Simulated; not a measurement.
# RbH (model cell, started as wurtzite): from the cell to its phonons, part 2 of 2

Aim: the phonons of RbH (model cell, started as wurtzite) at a cell relaxed beforehand at this level. After the zone centre comes a 2×2×2 q mesh on a 6×6×4 k mesh.

DFT PBEsol, scalar-relativistic, plane waves, PAW.

So far. Step 2 (Linear response at the zone centre): Before it was imposed, the acoustic sum rule was missed by 8.2e-5 eV/Å² and the charge sum rule by 0.0020 e. Small misses are needed for a sound result but don't prove that mesh and cutoff are converged. The lowest optical mode is real, 54.7 cm⁻¹.

The structure was built from a prototype and need not be the compound's stable phase.

### Step 3. Phonons on a q mesh

Stability and thermal properties need the whole zone. Linear response on a 2×2×2 q mesh gives force constants as far as a supercell of that size would, and the tensors from the zone-centre run are typed in so that the long-range dipole term is interpolated apart.

input.yaml

```yaml
crystal:
  lattice:
    - [4.9545800131, 0.0, 0.0]
    - [-2.4772900065, 4.2907921565, 0.0]
    - [0.0, 0.0, 5.8899644473]
  atoms:
    - { symbol: Rb, position: [0.3333333333, 0.6666666667, -0.0625] }
    - { symbol: Rb, position: [0.6666666667, 0.3333333333, 0.4375] }
    - { symbol: H, position: [0.3333333333, 0.6666666667, 0.4375] }
    - { symbol: H, position: [0.6666666667, 0.3333333333, 0.9375] }
kpoints:
  mp_grid: { grid: [6, 6, 4] }
hamiltonian:
  xc: pbesol
scf:
  occupations: { method: fixed }
output:
  eigenvalues: true
phonons:
  method: dfpt
  qmesh: [2, 2, 2]
  temperatures: { t_max: 1000, t_step: 50 }
  qpath:
    path:
      - [[0.0, 0.0, 0.0], [0.5, 0.0, 0.0], [0.33333333, 0.33333333, 0.0], [0.0, 0.0, 0.0], [0.0, 0.0, 0.5], [0.5, 0.0, 0.5], [0.33333333, 0.33333333, 0.5], [0.0, 0.0, 0.5]]
      - [[0.5, 0.0, 0.5], [0.5, 0.0, 0.0]]
      - [[0.33333333, 0.33333333, 0.5], [0.33333333, 0.33333333, 0.0]]
    npoints: 10
  non_analytic_term:
    high_frequency_dielectric_tensor: [[2.5014, 0.0, 0.0], [0.0, 2.5014, 0.0], [0.0, 0.0, 2.6099]]
    born_effective_charges:
      - { species: Rb, tensor: [[0.919, 0.0, 0.0], [0.0, 0.919, 0.0], [0.0, 0.0, 1.031]] }
      - { species: Rb, tensor: [[0.919, 0.0, 0.0], [0.0, 0.919, 0.0], [0.0, 0.0, 1.031]] }
      - { species: H, tensor: [[-0.919, 0.0, 0.0], [0.0, -0.919, 0.0], [0.0, 0.0, -1.031]] }
      - { species: H, tensor: [[-0.919, 0.0, 0.0], [0.0, -0.919, 0.0], [0.0, 0.0, -1.031]] }
    source: "zone-centre run at this cell"
```

The run is started by

```sh
> dft run input.yaml --threads 4 --pin off --max-ram 7168MiB --backend cpu --events-out ev --progress --plain --runs-dir out
```

Numbers of over 12 decimals in the logs are rounded to 6 here.

Output:

```text
Warning: phonons: the dynamical matrix that this run interpolates holds no multipole term above the dipole-dipole one, and a site of this crystal is no centre of inversion, so its interpolated transverse optical and acoustic branches and sound speeds can stay off near Gamma, and the density of states and the thermodynamics with them. What a run solves at a wave vector of phonons.qpoints, Gamma apart, where the deck admits one, is free of this, and under fd what a larger phonons.supercell samples
[...]
Crystal: 4 atoms, lattice volume = 125.215 Å³
Basis set: ecut = 420 eV, 2449 PW (Γ), exchange–correlation on 72×72×80 points (8 copies of the dense FFT grid, shifted against one another)
Bands: 14, of which v1, the nominal top of the filled ones, is band 10 counted from 1 (9 counted from 0)
Symmetry: 24 space group operations
k-points: 21 of 144
[...]
SCF iter   1: F=—  HF=-6465.805072 eV  |F-HF|=—  |Δ(HF+E_count)|=         —  Δρ=3.78e-3  dr2=1.66e-2  ethr=1.77e-3  ⟨swp⟩=5.7  Hψ=1504  notcnv=0  defer=36
[...]
SCF iter   8: F=-6465.802610 eV  HF=-6465.802610 eV  |F-HF|=1.55e-11  |Δ(HF+E_count)|=   1.32e-9  Δρ=5.57e-8  dr2=2.19e-12  ethr=1.00e-12  ⟨swp⟩=8.6  Hψ=2317  notcnv=0
SCF 1 converged in 8 iterations: F = -6465.802610 eV  dr2 = 2.19e-12
[...]
NSCF: frozen V_eff on 21 k-points
[...]
DFPT response loops at q = (0, 0, 0) (fractional): preconditioner auto → none (the input reference at scf.mixing.eps_inf says where Resta's filter doesn't serve); β = 0.50; Broyden in place of MSR1
[...]
SCF converged after 8 iterations
Free energy (F): -6465.802610 eV
[...]
Internal energy: -6465.802610 eV  (E = F + TS)
E sigma→0 (E₀):  -6465.802610 eV
Fermi energy:    1.378820 eV
[...]
--- Band table (eV; the first three rows and the last of 21) ---
  k-point 0: bands = [... 6 lower, -8.6344, -8.5130, -0.2673, 0.8351, 6.4102, 6.9527, 6.9527, 7.0089]
  k-point 1: bands = [... 6 lower, -8.6574, -8.6000, 0.0375, 0.8701, 6.3791, 6.4362, 6.7411, 6.7411]
  k-point 2: bands = [... 6 lower, -8.7131, -8.7131, 0.6319, 0.6319, 6.1337, 6.1337, 6.7846, 6.7846]
  k-point 20: bands = [... 6 lower, -8.5555, -8.5555, 1.3788, 1.3788, 5.3615, 5.3615, 5.4897, 5.4897]
--- Phonons (Γ-DFPT): 4 representative perturbations + reference (Σ response iterations 12) ---
  ASR residual: 7.098e-5 → 0.000e0 eV/Å²; symmetrization residual: 4.446e-7 eV/Å²
  ASR residual per site (eV/Å²): 7.10e-5 7.10e-5 1.78e-5 1.78e-5
[...]
--- Phonons (arbitrary-q DFPT): 4 irreducible q on the 2×2×2 mesh ---
  q = [0.0000, 0.0000, 0.0000] (star 1, of the zone-centre solve; hermiticity 5.79e-7, symmetrization 4.57e-11): -0.00 -0.00 -0.00 54.74 54.74 86.35 440.18 513.37 513.37 524.40 524.40 567.75
  q = [0.0000, 0.0000, -0.5000] (star 1, 4 solved perturbations in 120 linear systems a pass and spin channel, the states on 39 of 144 k-point pairs; hermiticity 2.28e-7, symmetrization 3.86e-8): 40.80 40.80 40.80 40.80 72.96 72.96 523.17 523.17 523.17 523.17 670.58 670.58
  q = [0.0000, -0.5000, 0.0000] (star 3, 6 solved perturbations on 39 of 144 k-point pairs; hermiticity 3.75e-7, symmetrization 1.48e-10): 20.24 51.07 66.44 68.93 69.52 81.67 475.80 485.78 523.68 536.47 626.74 668.48
[...]
sum rule: each row above includes the acoustic sum rule's correction from the zone centre's row sums; it moved no ω² by more than (2.19 cm⁻¹)²
  mesh force constants: q→R imaginary residual 2.37e-17; ASR residual 7.098e-5 → 0.000e0 eV/Å²; symmetrization residual 2.665e-15 eV/Å²
  interpolated dispersion: 94 rows × 12 modes
  density of states and harmonic sums: on the 14×14×12 q-mesh, interpolated from the force constants of a 2×2×2 supercell (with the dipole–dipole term of supplied tensors)
  largest difference from the sums on the solved wave vectors: F 9.18e-2 eV, S 1.24e-4 and C_V 3.17e-5 eV/K
  zero-point energy: 0.231571 eV/cell   skipped modes (ω ≤ 0): 3   left out of the sums: 1.06e-4 of the cell's modes: C_V's classical limit lies that fraction below 3 k_B per atom; for a crystal, a wire or a layer, F and S can be off by more, and a phonons.interpolated_qmesh denser along its periods is the remedy for the sampling
```

Elapsed: 24 s, on 4 threads of Intel Xeon Platinum 8488C (Sapphire Rapids), shared host; peak memory 0.68 GiB; 84 s of CPU time.

This step gave:

```
sum-rule residual before enforcement                       : 7.10e-5 eV/Å²
lowest frequency on the path                               : 0 cm⁻¹
highest frequency on the path or at a solved wavevector    : 728 cm⁻¹
mean frequency                                             : 311.3 cm⁻¹
Debye temperature (second moment)                          : 751 K
logarithmic mean frequency                                 : 176.9 cm⁻¹
lowest mode on the q mesh (acoustic modes at Γ apart)      : 20.24 cm⁻¹
zero-point energy per atom                                 : 57.89 meV
heat capacity at 300 K                                     : 19.42 J/(mol atoms K)
vibrational entropy at 300 K                               : 32.32 J/(mol atoms K)
edges of the widest gap between branches, on path and mesh : 88.3, 440.2 cm⁻¹
```

Frequencies (cm⁻¹) solved at each irreducible wavevector; negative means imaginary. Frequencies by wavevector, by row:

| q in reciprocal lattice units | star | mode 1 | mode 2 | mode 3 | mode 4 | mode 10 | mode 11 | mode 12 |
| --- | --- | --- | --- | --- | --- | --- | --- | --- |
| 0 0 0 | 1 | 0 | 0 | 0 | 54.7 | 524.4 | 524.4 | 567.8 |
| 0 0 -0.5 | 1 | 40.8 | 40.8 | 40.8 | 40.8 | 523.2 | 670.6 | 670.6 |
| 0 -0.5 0 | 3 | 20.2 | 51.1 | 66.4 | 68.9 | 536.5 | 626.7 | 668.5 |
| 0 -0.5 -0.5 | 3 | 53.5 | 53.5 | 54.8 | 54.8 | 511.9 | 697.5 | 697.5 |

Interpolated from a 2×2×2 q mesh, with the LO-TO term (at Γ the limit along the path; where Γ stands inside the path, tables give the limit on arrival). The phonon branches at the labelled points (cm⁻¹):

| point | branch 1 | branch 2 | branch 3 | branch 4 | branch 9 | branch 10 | branch 11 | branch 12 |
| --- | --- | --- | --- | --- | --- | --- | --- | --- |
| Γ | 0 | 0 | 0 | 55 | 524 | 524 | 568 | 728 |
| M | 20 | 51 | 66 | 69 | 524 | 536 | 627 | 668 |
| K | 39 | 61 | 61 | 70 | 536 | 582 | 582 | 624 |
| Γ | 0 | 0 | 0 | 55 | 524 | 524 | 568 | 728 |
| A | 41 | 41 | 41 | 41 | 523 | 523 | 671 | 671 |
| L | 54 | 54 | 55 | 55 | 512 | 512 | 698 | 698 |
| H | 52 | 52 | 69 | 69 | 575 | 575 | 667 | 667 |
| A | 41 | 41 | 41 | 41 | 523 | 523 | 671 | 671 |
| jump to L | 54 | 54 | 55 | 55 | 512 | 512 | 698 | 698 |
| M | 20 | 51 | 66 | 69 | 524 | 536 | 627 | 668 |
| jump to H | 52 | 52 | 69 | 69 | 575 | 575 | 667 | 667 |
| K | 39 | 61 | 61 | 70 | 536 | 582 | 582 | 624 |

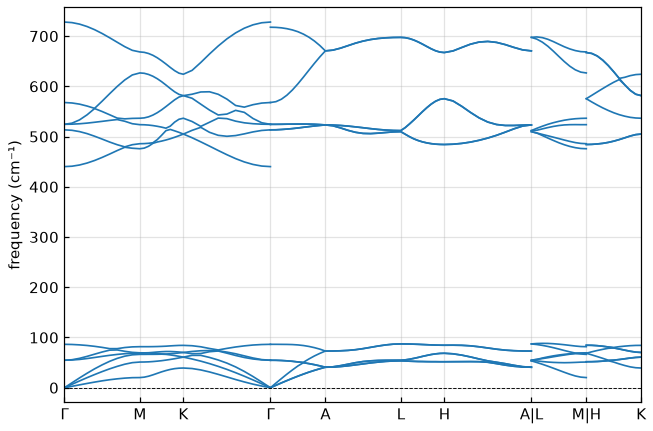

Phonon branches along the path.

The phonon density of states has structure finer than the step of the table below, so its rows give means over 25 cm⁻¹, whole bins alone (the curve runs from 5 to 725 cm⁻¹). Peaks (cm⁻¹: height): 55.0: 0.122, 85.0: 0.105, 505.0: 0.0561, 525.0: 0.0781, 695.0: 0.0278.

Tetrahedra on a 14×14×12 mesh, mean over bins of 10 cm-1. Interpolated from a 2×2×2 q mesh. The phonon density of states by wavenumber; means over each step:

| wavenumber (cm⁻¹) | phonon density of states (1/cm⁻¹/cell) |
| --- | --- |
| 25 | 0.0306 |
| 50 | 0.0975 |
| 75 | 0.0941 |
| 100 | 0.0157 |
| 125 | 0 |
| 150 | 0 |
| 175 | 0 |
| 200 | 0 |
| 225 | 0 |
| 250 | 0 |
| 275 | 0 |
| 300 | 0 |
| 325 | 0 |
| 350 | 0 |
| 375 | 0 |
| 400 | 0 |
| 425 | 2.4e-5 |
| 450 | 0.00230 |
| 475 | 0.0242 |
| 500 | 0.0497 |
| 525 | 0.0557 |
| 550 | 0.0222 |
| 575 | 0.00888 |
| 600 | 0.00850 |
| 625 | 0.00961 |
| 650 | 0.0125 |
| 675 | 0.0223 |
| 700 | 0.0206 |

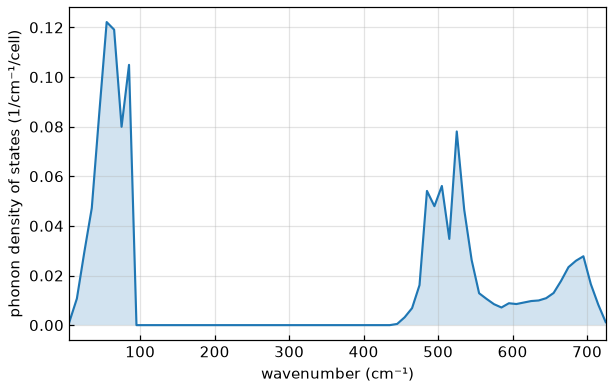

Phonon density of states against wavenumber.

The partial phonon density of states has structure finer than the step of the table below, so its rows give means over 50 cm⁻¹, whole bins alone (the curve runs from -10 to 757 cm⁻¹). Peaks (cm⁻¹: height): H 501.6: 0.0524, 525.7: 0.0666, 689.8: 0.0262; Rb 57.6: 0.118.

Phonopy on the run's constants, 13x13x9 mesh, Gaussian sigma 5.5 cm-1. Interpolated from a 2×2×2 q mesh. Table of partial phonon density of states by wavenumber; means over each step; values in 1/cm⁻¹/cell:

| wavenumber (cm⁻¹) | H | Rb |
| --- | --- | --- |
| 50 | 3.3e-4 | 0.0854 |
| 100 | 2.9e-5 | 0.0284 |
| 150 | 0 | 0 |
| 200 | 0 | 0 |
| 250 | 0 | 0 |
| 300 | 0 | 0 |
| 350 | 0 | 0 |
| 400 | 2.1e-7 | 0 |
| 450 | 0.00417 | 2.9e-5 |
| 500 | 0.0476 | 2.3e-4 |
| 550 | 0.0274 | 7.7e-5 |
| 600 | 0.00863 | 1.0e-5 |
| 650 | 0.0135 | 1.5e-5 |
| 700 | 0.0180 | 6.4e-5 |

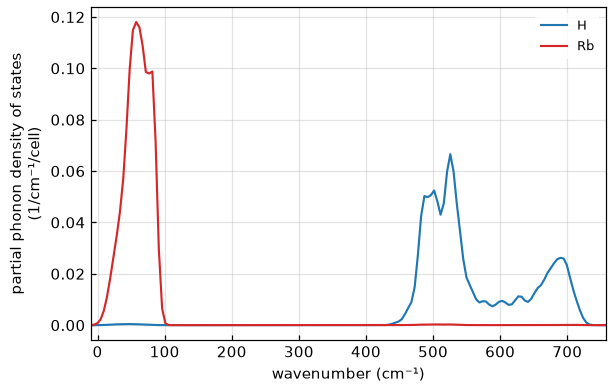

Partial phonon density of states, plotted against wavenumber.

Harmonic thermodynamic functions per atom, from the density of states. Interpolated from a 2×2×2 q mesh. Thermodynamic functions, by row:

| T (K) | F_vib (meV/atom) | S (J/mol-atom/K) | C_V (J/mol-atom/K) |
| --- | --- | --- | --- |
| 0 | 57.89 | 0 | 0 |
| 50 | 56.28 | 8.024 | 9.726 |
| 100 | 50 | 15.61 | 12 |
| 200 | 28.57 | 25.12 | 16.07 |
| 300 | -1.33 | 32.32 | 19.42 |
| 400 | -37.97 | 38.2 | 21.36 |
| 500 | -80.18 | 43.1 | 22.48 |
| 600 | -127.1 | 47.27 | 23.17 |
| 700 | -178 | 50.87 | 23.6 |
| 800 | -232.4 | 54.04 | 23.9 |
| 900 | -289.9 | 56.87 | 24.11 |
| 1000 | -350.1 | 59.42 | 24.26 |

Harmonic mean-square displacement, third of the trace. Interpolated from a 2×2×2 q mesh. Mean square displacements, by row:

| T (K) | Rb1 U_eq (Å²) | Rb2 U_eq (Å²) | H3 U_eq (Å²) | H4 U_eq (Å²) |
| --- | --- | --- | --- | --- |
| 0 | 0.00383 | 0.00383 | 0.03165 | 0.03165 |
| 100 | 0.0144 | 0.0144 | 0.03857 | 0.03857 |
| 300 | 0.04197 | 0.04197 | 0.05992 | 0.05992 |
| 600 | 0.0837 | 0.0837 | 0.1024 | 0.1024 |

Symmetry leaves 4 wavevectors to solve. The lowest mode among them, the acoustic zeros apart, lies at q = (0, -0.5, 0) and is real, 20.2 cm⁻¹.

### Step 4. Isotope substitution

An isotope changes the mass and not the force constants, so no new electronic calculation is needed; the shifts show which modes move this element.

The same force constants with the mass of H changed from 1.008 to 2.014 u (phonopy, no LO-TO term). Both lists are sorted by frequency; levels can cross, so a row need not hold one and the same mode. Modes under 3 cm⁻¹ are left out. Isotope shifts, by row, the first 40 of 45 rows:

| q | rank | natural mass (cm⁻¹) | changed mass (cm⁻¹) |
| --- | --- | --- | --- |
| 0 0 0 | 4 | 54.74 | 54.6 |
| 0 0 0 | 5 | 54.74 | 54.6 |
| 0 0 0 | 6 | 86.35 | 86.34 |
| 0 0 0 | 7 | 440.2 | 313.2 |
| 0 0 0 | 8 | 513.4 | 365.3 |
| 0 0 0 | 9 | 513.4 | 365.3 |
| 0 0 0 | 10 | 524.4 | 372 |
| 0 0 0 | 11 | 524.4 | 372 |
| 0 0 0 | 12 | 567.8 | 401.7 |
| 0 0 -0.5 | 1 | 40.8 | 40.64 |
| 0 0 -0.5 | 2 | 40.8 | 40.64 |
| 0 0 -0.5 | 3 | 40.8 | 40.64 |
| 0 0 -0.5 | 4 | 40.8 | 40.64 |
| 0 0 -0.5 | 5 | 72.96 | 72.84 |
| 0 0 -0.5 | 6 | 72.96 | 72.84 |
| 0 0 -0.5 | 7 | 523.2 | 371.5 |
| 0 0 -0.5 | 8 | 523.2 | 371.5 |
| 0 0 -0.5 | 9 | 523.2 | 371.5 |
| 0 0 -0.5 | 10 | 523.2 | 371.5 |
| 0 0 -0.5 | 11 | 670.6 | 475.2 |
| 0 0 -0.5 | 12 | 670.6 | 475.2 |
| 0 -0.5 0 | 1 | 20.24 | 20.13 |
| 0 -0.5 0 | 2 | 51.07 | 50.94 |
| 0 -0.5 0 | 3 | 66.44 | 66.39 |
| 0 -0.5 0 | 4 | 68.93 | 68.85 |
| 0 -0.5 0 | 5 | 69.52 | 69.45 |
| 0 -0.5 0 | 6 | 81.67 | 81.61 |
| 0 -0.5 0 | 7 | 475.8 | 338.5 |
| 0 -0.5 0 | 8 | 485.8 | 344.5 |
| 0 -0.5 0 | 9 | 523.7 | 370.8 |
| 0 -0.5 0 | 10 | 536.5 | 380 |
| 0 -0.5 0 | 11 | 626.7 | 443.7 |
| 0 -0.5 0 | 12 | 668.5 | 473.2 |
| 0 -0.5 -0.5 | 1 | 53.48 | 53.34 |
| 0 -0.5 -0.5 | 2 | 53.48 | 53.34 |
| 0 -0.5 -0.5 | 3 | 54.76 | 54.76 |
| 0 -0.5 -0.5 | 4 | 54.76 | 54.76 |
| 0 -0.5 -0.5 | 5 | 87.19 | 87.19 |
| 0 -0.5 -0.5 | 6 | 87.19 | 87.19 |
| 0 -0.5 -0.5 | 7 | 509.8 | 360.7 |

A mode of this element alone would shift by -29.26 %. The highest zone-centre frequency without the field goes from 567.8 to 401.7 cm⁻¹ (-29.2 %). The product of the frequency ratios over all optical modes at Γ is 0.128; the product rule, (m/m′)^(3k/2) (M′/M)^(3/2) with k = 2 such atoms and M the mass of the cell, gives 0.128.

### Step 5. Outcome

```yaml
space_group_within_0p01_a: P6_3/mmc
volume_per_atom: 31.3 Å³
gap_on_the_k_mesh: 3.15 eV
highest_optical_mode_at_the_zone_centre_no_lo_to_term: 568 cm⁻¹
top_of_the_zone_centre_spectrum_with_the_field: 728 cm⁻¹
lowest_optical_zone_centre_mode: 54.7 cm⁻¹
mean_high_frequency_dielectric_constant: 2.54
mean_static_dielectric_constant: 5.67
largest_born_charge_third_of_the_trace: 0.956 e
lowest_mode_on_the_q_mesh_acoustic_modes_at_gamma_apart: 20.2 cm⁻¹
highest_frequency_on_the_path_or_at_a_solved_wavevector: 728 cm⁻¹
zero_point_energy_per_atom: 57.9 meV
heat_capacity_at_300_k: 19.4 J/(mol atoms K)
vibrational_entropy_at_300_k: 32.3 J/(mol atoms K)
debye_temperature_second_moment: 751 K
imaginary_modes_on_the_2x2x2_q_mesh: none
```

What this shows: The structure is a minimum as far as tested: no mode is imaginary at the 4 irreducible wavevectors of the 2×2×2 mesh, and the softest away from the acoustic zeros lies at 20 cm⁻¹. Without the field, the optical modes at Γ span 55 to 568 cm⁻¹. The highest mode in this list at Γ, 567.8 cm⁻¹, is mostly motion of H (100 % of the kinetic energy). With the macroscopic field of the longitudinal modes the top of the zone-centre spectrum lies at 728 cm⁻¹, against 568 cm⁻¹ without it. Lattice motion raises the mean dielectric constant from 2.538 to 5.666. The strongest infrared line is at 513 cm⁻¹. Averaged over orientations, the strongest Raman line at 532 nm and 300 K is at 524 cm⁻¹. On the path and the mesh, the widest gap between branches runs from 88 to 440 cm⁻¹. The relaxed cell left the space group of the starting entry, even within 0.1 Å, so it may not be the phase that the entry, or a measurement on it, describes. The program warns that the interpolation holds no quadrupole term, so branches close to Γ can be off in this crystal. The starting cell was built on a prototype and not taken from a measurement, so the phase need not exist. These are harmonic frequencies at zero temperature: anharmonic shifts, linewidths and thermal expansion are left out.

[Logs are printed without paths, hosts, clocks, repeated set-up lines and the standing remarks that a program may print on its own settings, such as how far it seeks lower states.]

[Hosts, paths, dates, database ids (printed as entryN), source tags and the programs' standing remarks are cut or masked in the printed files.]
